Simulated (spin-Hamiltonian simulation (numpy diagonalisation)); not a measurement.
# Repolarisation of muonium with an anisotropic coupling

Computed from the exact levels of a muon and an electron spin that couple to one another. The muon's hyperfine coupling is 771 MHz along its axis and 411 MHz across it; the field makes 0° with the axis. In the right-hand plot larger points have a larger amplitude, and those under 0.02 are left out.

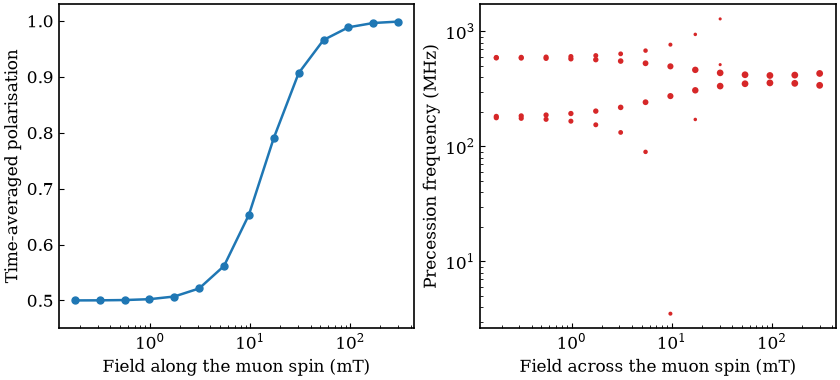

At the lowest field the muon keeps 50 % of its polarisation on average; at 300 mT along its spin it keeps 100 %. The field decouples it from the electron. At 300 mT across the spin two frequencies remain, 339.84 and 431.16 MHz. Their sum, 771.0 MHz, is the coupling for this field direction, √(A∥² cos²θ + A⊥² sin²θ).
